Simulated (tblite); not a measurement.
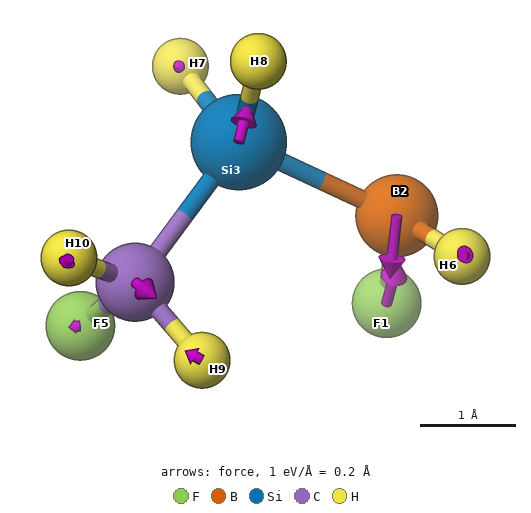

Starting geometry of CH$_{5}$BF$_{2}$Si with the computed forces as purple arrows. Style: ball-and-stick. Shown at a tilt.

Computed with GFN2-xTB geometry optimisation, gas phase (tblite). 

What follows when this structure is relaxed?

Answer. It isn't relaxed: the largest force vector, on the B atom, is 3.62 eV/Å. The final displacements follow the starting forces only in part (cosine between the two patterns 0.36). The energy falls by 21.3 kcal/mol in 109 geometry steps. The largest move after the best rigid fit is that of an F atom, 1.36 Å. Largest moves by element: F 1.36 Å, H 0.95 Å, B 0.27 Å, C 0.21 Å, Si 0.13 Å. Near-neighbour distances that change, for instance: B–F 1.455 → 1.314 Å, C–Si 1.879 → 1.929 Å, C–H 1.135 → 1.093 Å, B–Si 1.939 → 1.980 Å. Bond angles that change, for instance: Si–B–H 113.3° → 126.6°, F–C–H 115.6° → 106.2°, C–Si–H 110.8° → 103.3°. Among other motions, groups turn about C–Si by about 40°.

Timing: the GFN2-xTB geometry optimisation behind this (10 atoms in its input) took 0.47 s of wall time on one thread of Arm Neoverse V1, with a peak memory of 0.18 GiB. The host was shared with other jobs, which can slow a run.
